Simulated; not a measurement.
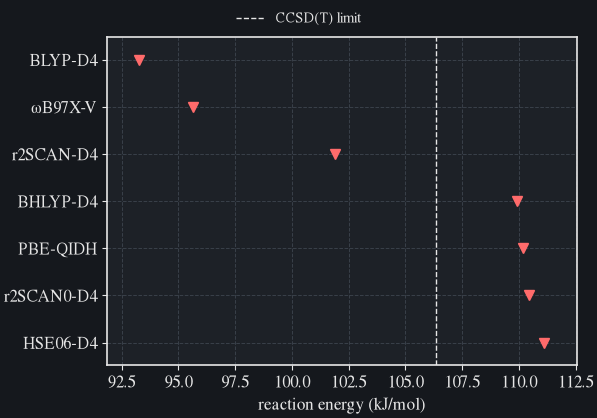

Electronic reaction energy of CH₄FInTe ([CH3][In]([F])[TeH]) + H₂O (O) → CH₄FInO ([CH3][In]([OH])[F]) + H₂Te ([TeH2]) (SMILES in brackets) at several levels (functionals in def2-TZVPP unless a basis is named), isolated molecules at PBE0-D4 triple-zeta geometries, minima by their frequencies, no zero-point or thermal terms. The line is frozen-core CCSD(T) at the basis limit (MP2 extrapolated from triple and quadruple zeta, plus CCSD(T) less MP2 in a smaller set). PBE-QIDH holds a correlation term that converges slowly with the basis, so part of the distance to the limit is basis error. No dispersion term is added to PBE-QIDH. Core potentials past Kr. The limit lies 7.4 kJ/mol from CCSD(T)/def2-TZVPP, so the line itself is uncertain by a part of that.

> What range do the values span, the line included?

From 93.3 kJ/mol (BLYP-D4) to 111.1 kJ/mol (HSE06-D4).

> Which level comes closest to the line (CCSD(T) limit), and which misses most?

Closest BHLYP-D4 (109.9 kJ/mol), against 106.3 kJ/mol; farthest BLYP-D4 (93.3 kJ/mol).

Caveats: outer-core shells are correlated without core-valence functions, which makes the correlated values less sure; spin-orbit coupling is left out, and with In and Te it can shift these values.
